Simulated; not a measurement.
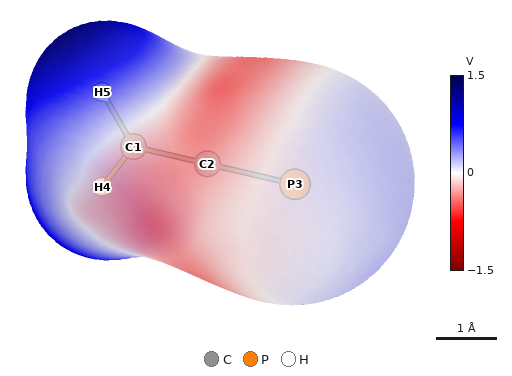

*C$_{2}$H$_{2}$P (SMILES C=C=[P]) (doublet). The molecular electrostatic potential painted on the density surface at 0.002 e/bohr³, seen at a tilt; red is negative and blue positive.*

Geometry: PBE0-D3(BJ)/def2-SVP.

These are results of isolated molecule in a Gaussian basis; Kohn-Sham density functional theory, functional PBE0, not measurements.

Input

```
crystal:
  periodic: [false, false, false]
  atoms:
    - {symbol: C, position_ang: [-2.955883, 2.132119, 0.908449]}
    - {symbol: C, position_ang: [-2.786499, 0.810692, 0.734477]}
    - {symbol: P, position_ang: [-2.585453, -0.757108, 0.528021]}
    - {symbol: H, position_ang: [-3.949923, 2.558451, 1.084620]}
    - {symbol: H, position_ang: [-2.104906, 2.821968, 0.879235]}
basis:
  gaussian: {orbitals: def2-TZVPD}
magnetization: {spin_polarized: true, initial_magnetization: 1}
hamiltonian: {xc: pbe0}
output: {forces: true, orbitals: {seedname: orbitals}}
```

Command:

```sh
dft run input.yaml --threads 1 --pin off --max-ram 2610MiB --events-out events.jsonl --progress --plain --runs-dir runs
```

> Describe the electrostatic potential map.

The most negative region (about −0.4 V, or −9 kcal/mol for a unit charge) lies over C2 and P3, the most positive (about +1.3 V, or +30 kcal/mol for a unit charge) over H4 and H5.

The run behind this (5 atoms in its input) took 5.7 s of wall time on one thread of Arm Neoverse V2. The host was shared, and the program was a development build.
